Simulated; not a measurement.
# Ligand exchange: SiH2(CH3)2 + CHCl2I → SiH(CH3)2I + CH2Cl2

Species: SiH2(CH3)2 (dimethylsilane), singlet; CHCl2I (dichloroiodomethane) `ClC(Cl)I`, singlet; SiH(CH3)2I, singlet; CH2Cl2 `ClCCl`, singlet. The partners trade H for I: Si–H and C–I bonds give way to Si–I and C–H.

Shapes, held fixed at every level: PBE0-D4/def2-TZVP. Programs: an electronic-structure code. The zero-point and thermal change to 298 K, harmonic and unscaled (PBE0-D4/def2-TZVP), is +10.0 kJ/mol.

| level | kind | ΔH(298 K) (kJ/mol) | less CCSD(T)/def2-TZVPP |
| --- | --- | --- | --- |
| HF/def2-TZVPP | Hartree–Fock | -180.1 | -25.2 |
| B3LYP-D4/def2-TZVPP | global hybrid | -153.2 | +1.7 |
| B2PLYP/def2-TZVPP | double hybrid | -155.6 | -0.7 |
| CCSD(T)/def2-SVP | coupled cluster or CI | -154.3 | +0.6 |
| CCSD/def2-SVP | coupled cluster or CI | -158.5 | -3.6 |
| CCSD/def2-TZVPP | coupled cluster or CI | -159.4 | -4.5 |
| CCSD(T)/def2-TZVPP | coupled cluster or CI | -154.9 | 0.0 |

The highest level, CCSD(T)/def2-TZVPP, gives ΔH(298 K) = -154.9 kJ/mol; the levels span -180.1 to -153.2. The column of differences is taken from that level and isn't an error. No measured value is set beside it here. For atoms past krypton def2 sets carry core potentials with scalar relativity. Outer-core shells of I are correlated, in sets that cover them unevenly.

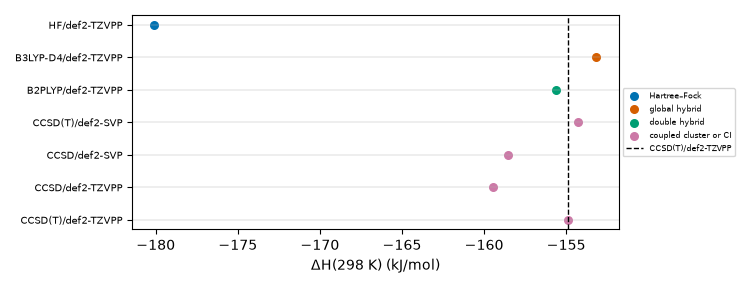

The values of the table, level by level.

Time and hardware: 20 timed runs behind this (inputs of 5 to 11 atoms) needed 0.6 s to 3.8 min of wall time each (median 5.5 s), on 2 to 4 threads of Arm Neoverse N1 or Arm Neoverse V2 (where recorded). Some hosts were shared with other jobs. The program was a development build.
